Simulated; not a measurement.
# States layer by layer in four layers of Ga₂S₂

The density of states of four layers of Ga₂S₂, projected onto the atoms of each layer (PBE-D3(BJ), 18 × 18 k-points in the plane). Symbols along the top name the layers, the dashed line is the valence edge. The brightest or darkest 1 % of values share one colour.

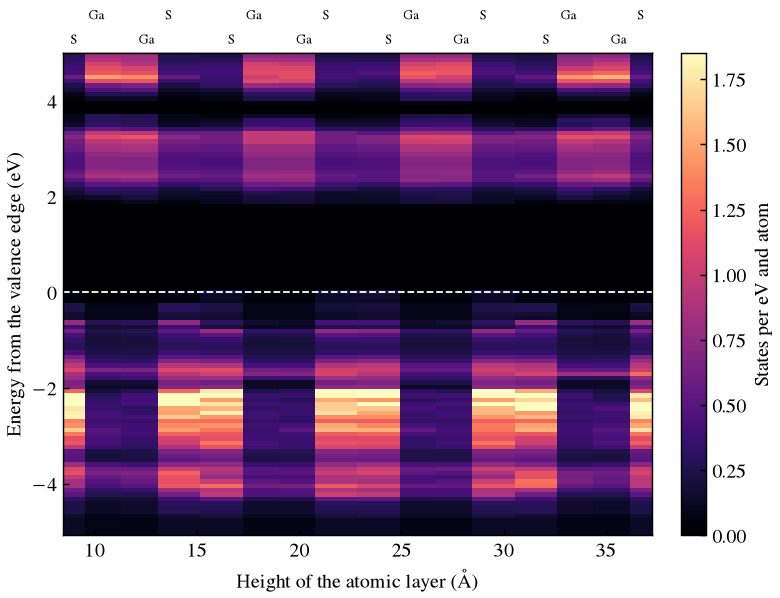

On this mesh of k-points the gap is 1.76 eV, and no layer has states in it. In the top 1 eV of the valence band eight of the S layers have the most states per atom (0.30 per eV), in the lowest 1 eV of the conduction band five of the Ga layers (0.49). Only some of the empty bands were computed, so the map stops below the last of them and may lack states near its top. The sheet is a model: the run doesn't tell whether it can be made.

The run (SCF, bands and DOS, PBE-D3(BJ), GaS, 16 atoms, k-mesh 18×18×1, cutoff 420 eV) took 2.4 min on 4 threads of Intel Xeon Platinum 8488C (Sapphire Rapids), shared host.
